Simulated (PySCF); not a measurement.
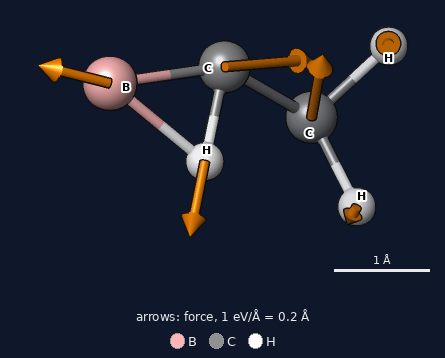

Starting geometry of C₂H₃B with the computed forces as orange arrows. A ball-and-stick model, seen at a tilt.

Level of theory: RKS PBE-D4/def2-SVP, density fitting in PySCF 2.14.0. 

What follows when this structure is relaxed?

Answer. It isn't relaxed: the largest force vector, on a C atom, is 6.66 eV/Å. The final displacements have little in common with the starting forces (cosine between the two patterns 0.09). After 23 geometry steps the energy has fallen by 279.3 kJ/mol. The largest move after the best rigid fit is that of the B atom, 1.10 Å. Largest moves by element: B 1.10 Å, H 0.72 Å, C 0.68 Å. Among the contacts that change: B–H 1.355 → 2.409 Å, B–C 1.401 → 1.544 Å, C–C 1.441 → 1.357 Å, C–H 1.060 → 1.103 Å. Among the angles between lasting bonds that change: B–C–H 65.1° → 130.3°, B–C–C 146.9° → 107.9°, C–C–H 88.1° → 121.8°.

Run time: the PySCF run behind this (6 atoms in its input) took 69 s of wall time on 2 threads of AMD EPYC 7B13. The host was shared with other jobs, which can slow a run.
